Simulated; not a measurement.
**Geometry relaxation of Cs$_{3}$ScBr$_{6}$ (part 1 of 3)**

Cs$_{3}$ScBr$_{6}$ (P-1, 10 atoms in the cell), computed with DFT, PBEsol, plane waves, PAW.

The structure was built on a prototype by a generator; it need not be a known phase. The run did not end well.

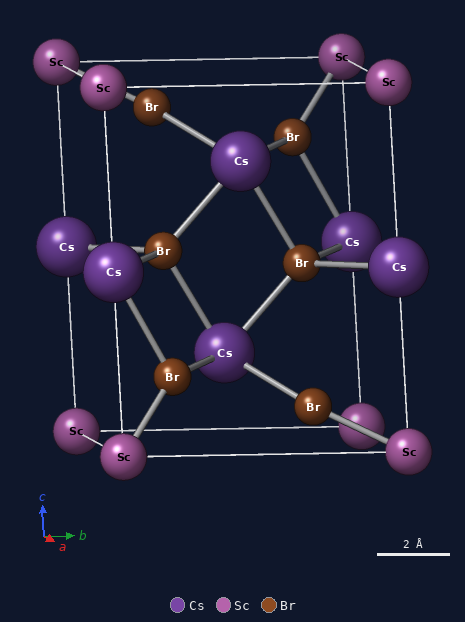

Fig. 1: The structure as given in the input (ball-and-stick view of the cell of the calculation, seen slightly off an axis).

**What the run reported**

```json
{"quantity": "outcome", "value": "stopped at the time limit"}
{"quantity": "space group (tolerance 0.01 Å)", "value": "P-1 (2)"}
{"quantity": "final cell", "value": "a = 4.156 Å, b = 9.578 Å, c = 10.603 Å, α = 95.91°, β = 111.99°, γ = 106.96°"}
{"quantity": "hardware", "value": "4 threads of Intel Xeon @ 2.50GHz (Skylake/Cascade Lake), 189 GiB of memory available, shared host"}
{"quantity": "wall time", "value": "5.7 min (CPU time 21 min)"}
{"quantity": "peak memory", "value": "1.2 GiB"}
```

The run was cut off by its time limit, so the output is incomplete.

**Input file**
```yaml
crystal:
  lattice:
    - [5.43310057, 0.0, 0.0]
    - [-0.1603808, 8.21224369, 0.0]
    - [-2.32767053, -0.17650827, 10.06006984]
  atoms:
    - { symbol: Cs, position: [0.61043985, 0.52895984, 0.76641896] }
    - { symbol: Cs, position: [0.38956015, 0.47104016, 0.23358104] }
    - { symbol: Cs, position: [0.0, 0.0, 0.5] }
    - { symbol: Sc, position: [0.0, 0.0, 0.0] }
    - { symbol: Br, position: [0.84434714, 0.69883118, 0.11592851] }
    - { symbol: Br, position: [0.15565286, 0.30116882, 0.88407149] }
    - { symbol: Br, position: [0.51726673, 0.25583074, 0.5212421] }
    - { symbol: Br, position: [0.48273327, 0.74416926, 0.4787579] }
    - { symbol: Br, position: [0.12880812, 0.79276315, 0.79463075] }
    - { symbol: Br, position: [0.87119188, 0.20723685, 0.20536925] }
kpoints:
  mp_grid: { grid: [4, 4, 2] }
hamiltonian:
  xc: pbesol
scf:
  occupations: { method: fermi_dirac, width: 0.03 }
relax:
  f_tol: 0.01
  cell: {}
  max_steps: 120
output:
  write_density: true
  write_potential: true
  elf: true
  volumetric_format: npy
```

Launched with:
```bash
dft run input.yaml --threads 4 --pin off --max-ram 4608MiB --backend cpu --events-out ev --progress --plain --runs-dir out
```

**Output**
```
Engine: dft, x86_64-unknown-linux-gnu
Pseudopotentials: kind: paw
Pseudopotential: Cs, paw, valence charge 9, recommended cutoff 420 eV (normal), Cs.paw
Pseudopotential: Sc, paw, valence charge 11, recommended cutoff 420 eV (normal), Sc.paw
Pseudopotential: Br, paw, valence charge 7, recommended cutoff 420 eV (normal), Br.paw
Functional definition: PBEsol
  exchange = pbesol_x
  correlation = pbesol_c
Crystal: 10 atoms, lattice volume = 448.860 Å³
Basis set: ecut = 420 eV, 8763 PW (Γ), exchange–correlation on 80×120×144 points (8 copies of the dense FFT grid, shifted against one another)
Bands: 50, of which v1, the nominal top of the filled ones, is band 40 counted from 1 (39 counted from 0)
Symmetry: 2 space group operations
Space group: P-1 (ITA 2), of the structure as read, at distance tolerance 7.7e-5 Å
k-points: 20 of 32
Non-local potential: Cs, projectors of the file, l = 0: 3, l = 1: 2, l = 2: 2, l = 3: 2
Non-local potential: Sc, projectors of the file, l = 0: 3, l = 1: 2, l = 2: 3, l = 3: 1
Non-local potential: Br, projectors of the file, l = 0: 2, l = 1: 2, l = 2: 2
PAW form: soft (Blöchl's): semilocal exchange-correlation on the pseudo side does not see the compensation charge
PAW frozen core: Cs, regenerated for the run's functional, and the local potential with it (the file was generated under x = pbe(κ = 0.804, μ = 0.2195149727645171), c = pbe(β = 0.06672455060314922))
PAW frozen core: Sc, regenerated for the run's functional, and the local potential with it (the file was generated under x = pbe(κ = 0.804, μ = 0.2195149727645171), c = pbe(β = 0.06672455060314922))
PAW frozen core: Br, regenerated for the run's functional, and the local potential with it (the file was generated under x = pbe(κ = 0.804, μ = 0.2195149727645171), c = pbe(β = 0.06672455060314922))
PAW one-centre angular grid: Cs, 194 points (default); XC on 64 Gauss nodes
PAW one-centre angular grid: Sc, 590 points (default); XC on 64 Gauss nodes
PAW one-centre angular grid: Br, 110 points (default); XC on 64 Gauss nodes
Initial density: superposition of atomic densities (neutral atoms: chi_scale 0, normalization atom), corrected by the library's trained network
Initial wavefunctions: pseudopotential atomic-orbital guess
Functional: x = pbesol(κ = 0.804, μ = 0.12345679012345678), c = pbesol(β = 0.046)
SCF iter   1: F=—  HF=-35301.445046 eV  |F-HF|=—  |Δ(HF+E_count)|=         —  Δρ=6.70e-3  dr2=5.97e-1  ethr=1.77e-3  ⟨swp⟩=9.9  Hψ=4983  notcnv=0  defer=7
preconditioner: auto → Resta (q_TF=auto, 2.047 Å⁻¹)  ε∞=4.2  [insulator: Δε(μ)=0.604 eV  Ē_g=8.023 eV  σ=0.030 eV  W_gap=1.00  n_scr=68 (ndim 8)  ℏωp=14.2 eV  f_vac=0.131  D(μ)=0.00/eV (n_scr^D=0)  ε∞_Penn≈4.2]
SCF iter   2: F=—  HF=-35301.514761 eV  |F-HF|=—  |Δ(HF+E_count)|=   6.97e-2  Δρ=2.67e-2  dr2=9.96e0  ethr=7.46e-4  ⟨swp⟩=3.0  Hψ=2246  notcnv=0  defer=41  recentre
preconditioner: auto → LDOS  [metal: Δε(μ)=0.006 eV  Ē_g=7.654 eV  σ=0.030 eV  W_gap=0.05  n_scr=68 (ndim 8)  ℏωp=14.2 eV  f_vac=0.130  D(μ)=20.02/eV (n_scr^D=174)  β→1.0]
SCF iter   3: F=—  HF=-35301.429835 eV  |F-HF|=—  |Δ(HF+E_count)|=   8.49e-2  Δρ=6.14e-3  dr2=5.25e-1  ethr=7.46e-4  ⟨swp⟩=3.0  Hψ=1254  notcnv=0  defer=41
SCF iter   4: F=—  HF=-35301.390686 eV  |F-HF|=—  |Δ(HF+E_count)|=   3.91e-2  Δρ=4.80e-3  dr2=3.32e-1  ethr=6.56e-4  ⟨swp⟩=2.0  Hψ=1257  notcnv=0  defer=33
SCF iter   5: F=—  HF=-35301.359852 eV  |F-HF|=—  |Δ(HF+E_count)|=   3.08e-2  Δρ=3.28e-3  dr2=1.73e-1  ethr=4.15e-4  ⟨swp⟩=2.0  Hψ=1074  notcnv=0  defer=35
SCF iter   6: F=—  HF=-35301.362157 eV  |F-HF|=—  |Δ(HF+E_count)|=   2.31e-3  Δρ=6.39e-3  dr2=5.93e-1  ethr=2.16e-4  ⟨swp⟩=2.9  Hψ=1129  notcnv=0  defer=35  recentre
SCF iter   7: F=—  HF=-35301.366369 eV  |F-HF|=—  |Δ(HF+E_count)|=   4.21e-3  Δρ=7.44e-3  dr2=7.84e-1  ethr=2.16e-4  ⟨swp⟩=2.0  Hψ=1200  notcnv=0  defer=35
SCF iter   8: F=—  HF=-35301.351246 eV  |F-HF|=—  |Δ(HF+E_count)|=   1.51e-2  Δρ=2.29e-3  dr2=7.17e-2  ethr=2.16e-4  ⟨swp⟩=2.0  Hψ=1031  notcnv=0  defer=35
SCF iter   9: F=—  HF=-35301.347670 eV  |F-HF|=—  |Δ(HF+E_count)|=   3.58e-3  Δρ=7.71e-4  dr2=8.22e-3  ethr=8.96e-5  ⟨swp⟩=1.0  Hψ=965  notcnv=0  defer=35
SCF iter  10: F=—  HF=-35301.347320 eV  |F-HF|=—  |Δ(HF+E_count)|=   3.50e-4  Δρ=5.82e-5  dr2=3.56e-5  ethr=1.03e-5  ⟨swp⟩=2.0  Hψ=1009  notcnv=0  defer=35
SCF iter  11: F=—  HF=-35301.347289 eV  |F-HF|=—  |Δ(HF+E_count)|=   3.07e-5  Δρ=1.90e-4  dr2=5.25e-4  ethr=4.46e-8  ⟨swp⟩=2.0  Hψ=1620  notcnv=0  defer=35
SCF iter  12: F=—  HF=-35301.347279 eV  |F-HF|=—  |Δ(HF+E_count)|=   9.95e-6  Δρ=1.20e-4  dr2=2.10e-4  ethr=4.46e-8  ⟨swp⟩=1.1  Hψ=968  notcnv=0  defer=35
SCF iter  13: F=—  HF=-35301.347272 eV  |F-HF|=—  |Δ(HF+E_count)|=   6.93e-6  Δρ=1.81e-5  dr2=4.76e-6  ethr=4.46e-8  ⟨swp⟩=1.0  Hψ=965  notcnv=0  defer=35
SCF iter  14: F=-35301.347272 eV  HF=-35301.347272 eV  |F-HF|=5.06e-8  |Δ(HF+E_count)|=   7.34e-8  Δρ=2.13e-6  dr2=6.77e-8  ethr=1.25e-10  ⟨swp⟩=8.8  Hψ=7813  notcnv=0
SCF 1 converged in 14 iterations: F = -35301.347272 eV  dr2 = 6.77e-8
  greatest PAW one-centre occupation: 0.998 electrons in one spin orbital (limit 2), on the Sc atom at site 3 (counted from 0), in its partial waves of l = 0
relax step   1: F+E_penalty+E_count = -35301.34727186 eV  Δ(F+E_penalty+E_count) = +0.000e0 eV  max|allowed force component| = 1.661e0 eV/Å  Δτ_max = 0.0000 Å  P = -1.576 GPa  Ω = 448.860 Å³  (14 SCF iters, dr2 threshold 1.00e-7 eV, accepted)
Crystal: 10 atoms, lattice volume = 441.166 Å³
Basis set: ecut = 420 eV, 8605 PW (Γ), exchange–correlation on 80×120×144 points (8 copies of the dense FFT grid, shifted against one another)
Initial density: handed on by an earlier stage of this run
Initial wavefunctions: those handed on with the density
iter 1 solved again at ethr=1.84e-4 eV; its pass at ethr=3.10e-3 eV (dr2=1.47e-1 eV) is discarded
SCF iter   1: F=—  HF=-35302.795958 eV  |F-HF|=—  |Δ(HF+E_count)|=         —  Δρ=4.93e-3  dr2=1.67e-1  ethr=1.84e-4  ⟨swp⟩=3.5  Hψ=5566  notcnv=0
preconditioner: auto → Resta (q_TF=auto, 2.053 Å⁻¹)  ε∞=4.0  [insulator: Δε(μ)=0.430 eV  Ē_g=8.276 eV  σ=0.030 eV  W_gap=1.00  n_scr=66 (ndim 8)  ℏωp=14.4 eV  f_vac=0.125  D(μ)=0.02/eV (n_scr^D=0)  ε∞_Penn≈4.0]
SCF iter   2: F=—  HF=-35302.761532 eV  |F-HF|=—  |Δ(HF+E_count)|=   3.44e-2  Δρ=2.52e-3  dr2=4.74e-2  ethr=1.84e-4  ⟨swp⟩=3.0  Hψ=1629  notcnv=0
SCF iter   3: F=—  HF=-35302.754178 eV  |F-HF|=—  |Δ(HF+E_count)|=   7.35e-3  Δρ=1.71e-3  dr2=3.02e-2  ethr=5.92e-5  ⟨swp⟩=3.0  Hψ=2202  notcnv=0  defer=50
SCF iter   4: F=—  HF=-35302.749914 eV  |F-HF|=—  |Δ(HF+E_count)|=   4.26e-3  Δρ=4.60e-4  dr2=3.18e-3  ethr=3.78e-5  ⟨swp⟩=2.0  Hψ=1244  notcnv=0  defer=50
SCF iter   5: F=—  HF=-35302.749710 eV  |F-HF|=—  |Δ(HF+E_count)|=   2.04e-4  Δρ=2.44e-4  dr2=3.93e-4  ethr=3.98e-6  ⟨swp⟩=2.4  Hψ=1488  notcnv=0  defer=50
SCF iter   6: F=—  HF=-35302.749780 eV  |F-HF|=—  |Δ(HF+E_count)|=   6.94e-5  Δρ=5.66e-5  dr2=5.50e-5  ethr=4.91e-7  ⟨swp⟩=2.2  Hψ=1511  notcnv=0  defer=50
SCF iter   7: F=—  HF=-35302.749808 eV  |F-HF|=—  |Δ(HF+E_count)|=   2.80e-5  Δρ=2.08e-5  dr2=8.40e-6  ethr=6.87e-8  ⟨swp⟩=2.0  Hψ=1391  notcnv=0  defer=50
SCF iter   8: F=-35302.749814 eV  HF=-35302.749813 eV  |F-HF|=5.75e-7  |Δ(HF+E_count)|=   5.91e-6  Δρ=5.19e-6  dr2=3.05e-7  ethr=1.25e-9  ⟨swp⟩=9.8  Hψ=8537  notcnv=0
SCF 2 converged in 8 iterations: F = -35302.749814 eV  dr2 = 3.05e-7
[... from here on the iterations of each SCF are left out, up to the last one ...]
relax step   2: F+E_penalty+E_count = -35302.74981403 eV  Δ(F+E_penalty+E_count) = -1.403e0 eV  max|allowed force component| = 1.240e0 eV/Å  Δτ_max = 0.1949 Å  P = -0.935 GPa  Ω = 441.166 Å³  energy of the carried Pulay correction = +3.500e-4 eV  (8 SCF iters, dr2 threshold 1.00e-6 eV, accepted)
Crystal: 10 atoms, lattice volume = 435.631 Å³
Basis set: ecut = 420 eV, 8509 PW (Γ), exchange–correlation on 80×120×144 points (8 copies of the dense FFT grid, shifted against one another)
eigensolver tolerance schedule calibrated: the retry pair's looser diagonalisation under-reported the residual by θ = 0.25 (0.26/decade); ethr = c·dr2/N_el runs at the constant in force after the calibration composes with the one it found (an armed cap, an earlier calibration), c = 1.5e-2
preconditioner: auto → Resta (q_TF=auto, 2.057 Å⁻¹)  ε∞=3.7  [insulator: Δε(μ)=0.582 eV  Ē_g=8.724 eV  σ=0.030 eV  W_gap=1.00  n_scr=66 (ndim 8)  ℏωp=14.5 eV  f_vac=0.130  D(μ)=0.00/eV (n_scr^D=0)  ε∞_Penn≈3.7]
SCF 3 converged in 7 iterations: F = -35303.360036 eV  dr2 = 2.87e-7
relax step   3: F+E_penalty+E_count = -35303.36003579 eV  Δ(F+E_penalty+E_count) = -6.102e-1 eV  max|allowed force component| = 2.395e-1 eV/Å  Δτ_max = 0.1950 Å  P = +0.808 GPa  Ω = 435.631 Å³  energy of the carried Pulay correction = +6.055e-4 eV  (7 SCF iters, dr2 threshold 1.00e-6 eV, accepted)
Crystal: 10 atoms, lattice volume = 451.838 Å³
Basis set: ecut = 420 eV, 8823 PW (Γ), exchange–correlation on 80×120×144 points (8 copies of the dense FFT grid, shifted against one another)
preconditioner: auto → Resta (q_TF=auto, 2.044 Å⁻¹)  ε∞=3.6  [insulator: Δε(μ)=0.891 eV  Ē_g=8.852 eV  σ=0.030 eV  W_gap=1.00  n_scr=68 (ndim 8)  ℏωp=14.2 eV  f_vac=0.146  D(μ)=0.00/eV (n_scr^D=0)  ε∞_Penn≈3.6]
SCF 4 converged in 7 iterations: F = -35303.453213 eV  dr2 = 1.59e-7
relax step   4: F+E_penalty+E_count = -35303.45321265 eV  Δ(F+E_penalty+E_count) = -9.318e-2 eV  max|allowed force component| = 1.772e-1 eV/Å  Δτ_max = 0.1275 Å  P = +0.122 GPa  Ω = 451.838 Å³  energy of the carried Pulay correction = -1.339e-4 eV  (7 SCF iters, dr2 threshold 1.00e-6 eV, accepted)
Crystal: 10 atoms, lattice volume = 465.189 Å³
Basis set: ecut = 420 eV, 9109 PW (Γ), exchange–correlation on 80×120×144 points (8 copies of the dense FFT grid, shifted against one another)
preconditioner: auto → Resta (q_TF=auto, 2.035 Å⁻¹)  ε∞=3.5  [insulator: Δε(μ)=1.152 eV  Ē_g=8.853 eV  σ=0.030 eV  W_gap=1.00  n_scr=66 (ndim 8)  ℏωp=14.0 eV  f_vac=0.153  D(μ)=0.00/eV (n_scr^D=0)  ε∞_Penn≈3.5]
SCF 5 converged in 7 iterations: F = -35303.495957 eV  dr2 = 1.33e-7
relax step   5: F+E_penalty+E_count = -35303.49595692 eV  Δ(F+E_penalty+E_count) = -4.274e-2 eV  max|allowed force component| = 1.382e-1 eV/Å  Δτ_max = 0.1300 Å  P = -0.190 GPa  Ω = 465.189 Å³  energy of the carried Pulay correction = -7.233e-4 eV  (7 SCF iters, dr2 threshold 1.00e-6 eV, accepted)
Crystal: 10 atoms, lattice volume = 463.797 Å³
Basis set: ecut = 420 eV, 9093 PW (Γ), exchange–correlation on 80×120×144 points (8 copies of the dense FFT grid, shifted against one another)
preconditioner: auto → Resta (q_TF=auto, 2.036 Å⁻¹)  ε∞=3.5  [insulator: Δε(μ)=1.196 eV  Ē_g=8.870 eV  σ=0.030 eV  W_gap=1.00  n_scr=64 (ndim 8)  ℏωp=14.0 eV  f_vac=0.148  D(μ)=0.00/eV (n_scr^D=0)  ε∞_Penn≈3.5]
SCF 6 converged in 6 iterations: F = -35303.507989 eV  dr2 = 2.64e-7
relax step   6: F+E_penalty+E_count = -35303.50798891 eV  Δ(F+E_penalty+E_count) = -1.203e-2 eV  max|allowed force component| = 2.555e-2 eV/Å  Δτ_max = 0.0422 Å  P = -0.075 GPa  Ω = 463.797 Å³  energy of the carried Pulay correction = -6.626e-4 eV  (6 SCF iters, dr2 threshold 1.00e-6 eV, accepted)
Crystal: 10 atoms, lattice volume = 460.024 Å³
Basis set: ecut = 420 eV, 8989 PW (Γ), exchange–correlation on 80×120×144 points (8 copies of the dense FFT grid, shifted against one another)
preconditioner: auto → Resta (q_TF=auto, 2.038 Å⁻¹)  ε∞=3.5  [insulator: Δε(μ)=1.225 eV  Ē_g=8.870 eV  σ=0.030 eV  W_gap=1.00  n_scr=64 (ndim 8)  ℏωp=14.1 eV  f_vac=0.141  D(μ)=0.00/eV (n_scr^D=0)  ε∞_Penn≈3.5]
SCF 7 converged in 7 iterations: F = -35303.520380 eV  dr2 = 3.52e-8
relax step   7: F+E_penalty+E_count = -35303.52037993 eV  Δ(F+E_penalty+E_count) = -1.239e-2 eV  max|allowed force component| = 3.857e-2 eV/Å  Δτ_max = 0.0607 Å  P = -0.109 GPa  Ω = 460.024 Å³  energy of the carried Pulay correction = -4.973e-4 eV  (7 SCF iters, dr2 threshold 9.23e-8 eV, accepted)
Crystal: 10 atoms, lattice volume = 448.460 Å³
Basis set: ecut = 420 eV, 8777 PW (Γ), exchange–correlation on 80×120×144 points (8 copies of the dense FFT grid, shifted against one another)
preconditioner: auto → Resta (q_TF=auto, 2.047 Å⁻¹)  ε∞=3.6  [insulator: Δε(μ)=1.271 eV  Ē_g=8.857 eV  σ=0.030 eV  W_gap=1.00  n_scr=62 (ndim 8)  ℏωp=14.2 eV  f_vac=0.126  D(μ)=0.00/eV (n_scr^D=0)  ε∞_Penn≈3.6]
SCF 8 converged in 8 iterations: F = -35303.534398 eV  dr2 = 1.38e-8
relax step   8: F+E_penalty+E_count = -35303.53439819 eV  Δ(F+E_penalty+E_count) = -1.402e-2 eV  max|allowed force component| = 5.364e-2 eV/Å  Δτ_max = 0.1097 Å  P = -0.132 GPa  Ω = 448.460 Å³  energy of the carried Pulay correction = +1.805e-5 eV  (8 SCF iters, dr2 threshold 9.61e-8 eV, accepted)
Crystal: 10 atoms, lattice volume = 442.896 Å³
Basis set: ecut = 420 eV, 8651 PW (Γ), exchange–correlation on 80×120×144 points (8 copies of the dense FFT grid, shifted against one another)
preconditioner: auto → Resta (q_TF=auto, 2.051 Å⁻¹)  ε∞=3.6  [insulator: Δε(μ)=1.336 eV  Ē_g=8.901 eV  σ=0.030 eV  W_gap=1.00  n_scr=62 (ndim 8)  ℏωp=14.3 eV  f_vac=0.125  D(μ)=0.00/eV (n_scr^D=0)  ε∞_Penn≈3.6]
SCF 9 converged in 7 iterations: F = -35303.544627 eV  dr2 = 3.22e-8
relax step   9: F+E_penalty+E_count = -35303.54462667 eV  Δ(F+E_penalty+E_count) = -1.023e-2 eV  max|allowed force component| = 3.243e-2 eV/Å  Δτ_max = 0.0551 Å  P = -0.047 GPa  Ω = 442.896 Å³  energy of the carried Pulay correction = +2.707e-4 eV  (7 SCF iters, dr2 threshold 2.81e-7 eV, accepted)
Crystal: 10 atoms, lattice volume = 439.282 Å³
Basis set: ecut = 420 eV, 8557 PW (Γ), exchange–correlation on 80×120×144 points (8 copies of the dense FFT grid, shifted against one another)
preconditioner: auto → Resta (q_TF=auto, 2.054 Å⁻¹)  ε∞=3.6  [insulator: Δε(μ)=1.409 eV  Ē_g=8.944 eV  σ=0.030 eV  W_gap=1.00  n_scr=64 (ndim 8)  ℏωp=14.4 eV  f_vac=0.122  D(μ)=0.00/eV (n_scr^D=0)  ε∞_Penn≈3.6]
SCF 10 converged in 8 iterations: F = -35303.569254 eV  dr2 = 7.43e-9
relax step  10: F+E_penalty+E_count = -35303.56925408 eV  Δ(F+E_penalty+E_count) = -2.463e-2 eV  max|allowed force component| = 4.622e-2 eV/Å  Δτ_max = 0.0944 Å  P = +0.029 GPa  Ω = 439.282 Å³  energy of the carried Pulay correction = +4.366e-4 eV  (8 SCF iters, dr2 threshold 1.28e-7 eV, accepted)
Crystal: 10 atoms, lattice volume = 421.908 Å³
Basis set: ecut = 420 eV, 8245 PW (Γ), exchange–correlation on 80×120×144 points (8 copies of the dense FFT grid, shifted against one another)
preconditioner: auto → Resta (q_TF=auto, 2.068 Å⁻¹)  ε∞=3.7  [insulator: Δε(μ)=1.397 eV  Ē_g=8.915 eV  σ=0.030 eV  W_gap=1.00  n_scr=60 (ndim 8)  ℏωp=14.7 eV  f_vac=0.098  D(μ)=0.00/eV (n_scr^D=0)  ε∞_Penn≈3.7]
SCF 11 converged in 8 iterations: F = -35303.592776 eV  dr2 = 2.08e-8
relax step  11: F+E_penalty+E_count = -35303.59277583 eV  Δ(F+E_penalty+E_count) = -2.352e-2 eV  max|allowed force component| = 1.152e-1 eV/Å  Δτ_max = 0.1942 Å  P = -0.001 GPa  Ω = 421.908 Å³  energy of the carried Pulay correction = +1.253e-3 eV  (8 SCF iters, dr2 threshold 1.34e-7 eV, accepted)
Crystal: 10 atoms, lattice volume = 417.631 Å³
Basis set: ecut = 420 eV, 8175 PW (Γ), exchange–correlation on 80×120×144 points (8 copies of the dense FFT grid, shifted against one another)
preconditioner: auto → Resta (q_TF=auto, 2.071 Å⁻¹)  ε∞=3.7  [insulator: Δε(μ)=1.552 eV  Ē_g=8.975 eV  σ=0.030 eV  W_gap=1.00  n_scr=60 (ndim 8)  ℏωp=14.8 eV  f_vac=0.099  D(μ)=0.00/eV (n_scr^D=0)  ε∞_Penn≈3.7]
SCF 12 converged in 7 iterations: F = -35303.616440 eV  dr2 = 1.36e-7
relax step  12: F+E_penalty+E_count = -35303.61644016 eV  Δ(F+E_penalty+E_count) = -2.366e-2 eV  max|allowed force component| = 7.213e-2 eV/Å  Δτ_max = 0.1234 Å  P = +0.103 GPa  Ω = 417.631 Å³  energy of the carried Pulay correction = +1.459e-3 eV  (7 SCF iters, dr2 threshold 8.30e-7 eV, accepted)
Crystal: 10 atoms, lattice volume = 407.702 Å³
Basis set: ecut = 420 eV, 7987 PW (Γ), exchange–correlation on 80×120×144 points (8 copies of the dense FFT grid, shifted against one another)
preconditioner: auto → Resta (q_TF=auto, 2.080 Å⁻¹)  ε∞=3.7  [insulator: Δε(μ)=1.773 eV  Ē_g=9.027 eV  σ=0.030 eV  W_gap=1.00  n_scr=60 (ndim 8)  ℏωp=14.9 eV  f_vac=0.084  D(μ)=0.00/eV (n_scr^D=0)  ε∞_Penn≈3.7]
SCF 13 converged in 7 iterations: F = -35303.682514 eV  dr2 = 2.33e-7
relax step  13: F+E_penalty+E_count = -35303.68251374 eV  Δ(F+E_penalty+E_count) = -6.607e-2 eV  max|allowed force component| = 1.149e-1 eV/Å  Δτ_max = 0.1976 Å  P = +0.089 GPa  Ω = 407.702 Å³  energy of the carried Pulay correction = +1.945e-3 eV  (7 SCF iters, dr2 threshold 1.00e-6 eV, accepted)
Crystal: 10 atoms, lattice volume = 400.778 Å³
Basis set: ecut = 420 eV, 7829 PW (Γ), exchange–correlation on 80×120×144 points (8 copies of the dense FFT grid, shifted against one another)
preconditioner: auto → Resta (q_TF=auto, 2.086 Å⁻¹)  ε∞=3.8  [insulator: Δε(μ)=1.669 eV  Ē_g=9.020 eV  σ=0.030 eV  W_gap=1.00  n_scr=58 (ndim 8)  ℏωp=15.1 eV  f_vac=0.073  D(μ)=0.00/eV (n_scr^D=0)  ε∞_Penn≈3.8]
SCF 14 converged in 7 iterations: F = -35303.747307 eV  dr2 = 9.80e-8
relax step  14: F+E_penalty+E_count = -35303.74730703 eV  Δ(F+E_penalty+E_count) = -6.479e-2 eV  max|allowed force component| = 1.976e-1 eV/Å  Δτ_max = 0.1942 Å  P = -0.128 GPa  Ω = 400.778 Å³  energy of the carried Pulay correction = +2.291e-3 eV  (7 SCF iters, dr2 threshold 8.25e-7 eV, accepted)
Crystal: 10 atoms, lattice volume = 388.331 Å³
Basis set: ecut = 420 eV, 7547 PW (Γ), exchange–correlation on 80×120×144 points (8 copies of the dense FFT grid, shifted against one another)
preconditioner: auto → Resta (q_TF=auto, 2.097 Å⁻¹)  ε∞=3.8  [insulator: Δε(μ)=1.786 eV  Ē_g=9.146 eV  σ=0.030 eV  W_gap=1.00  n_scr=58 (ndim 8)  ℏωp=15.3 eV  f_vac=0.052  D(μ)=0.00/eV (n_scr^D=0)  ε∞_Penn≈3.8]
SCF 15 converged in 7 iterations: F = -35304.008843 eV  dr2 = 9.33e-8
```
